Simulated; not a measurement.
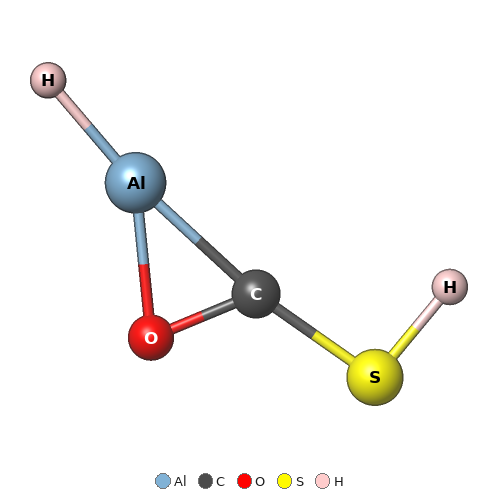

All atoms lie in one plane, which faces the viewer. State: charge +1, singlet. The geometry was computed by an optimisation with PBE0-D4/def2-TZVP. No frequency run is at hand to confirm it as a minimum.

**Which symmetry elements does this geometry have?**

It has 1 mirror plane, so the point group is Cs. The group has 2 operations. The geometry is achiral, and symmetry allows a dipole moment.

The PBE0-D4/def2-TZVP run behind this (6 atoms in its input) took 8 s of wall time on 2 threads of AMD EPYC 9B45. The host was shared, and the program was a development build.
